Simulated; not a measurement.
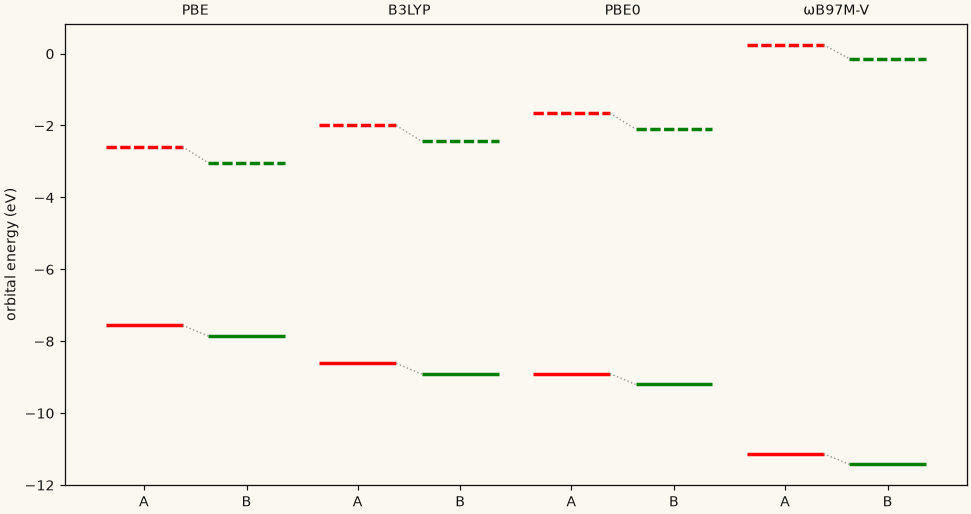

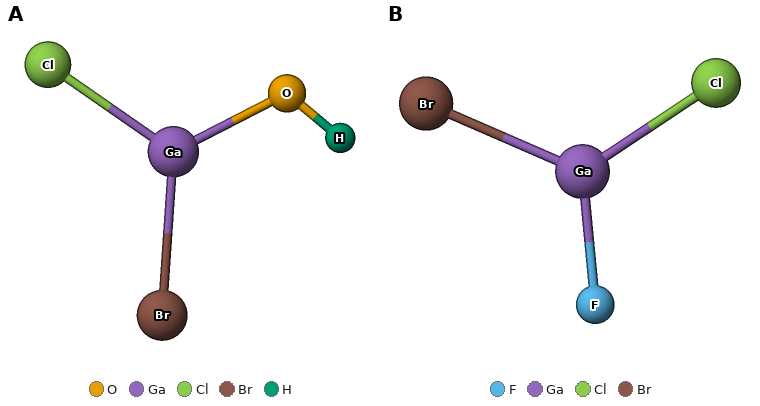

One change: A, GaHOBrCl (SMILES [OH][Ga]([Cl])[Br]), becomes B, GaBrClF (SMILES [F][Ga]([Cl])[Br]). OH on Ga is replaced by F. HOMO (solid) and LUMO (dashed) computed in def2-TZVPP at PBE0-D4/def2-TZVP geometries, both minima by their frequencies, gas phase. Empty levels above zero depend strongly on the basis.

Q: What does the change do to HOMO and LUMO?

A: PBE: the HOMO falls by 0.30 eV, the LUMO falls by 0.44 eV, and the separation goes from 4.97 to 4.83 eV. B3LYP: the HOMO falls by 0.30 eV, the LUMO falls by 0.44 eV, and the separation goes from 6.62 to 6.48 eV. PBE0: the HOMO falls by 0.30 eV, the LUMO falls by 0.44 eV, and the separation goes from 7.24 to 7.11 eV. ωB97M-V: the HOMO falls by 0.30 eV, the LUMO falls by 0.39 eV, and the separation goes from 11.38 to 11.29 eV.

Q: Do the functionals agree on the effect?

A: They agree on the direction for both levels; the HOMO shift lies between −0.30 and −0.30 eV and the LUMO shift between −0.44 and −0.39 eV, while the separations themselves differ by up to 6.5 eV between functionals.
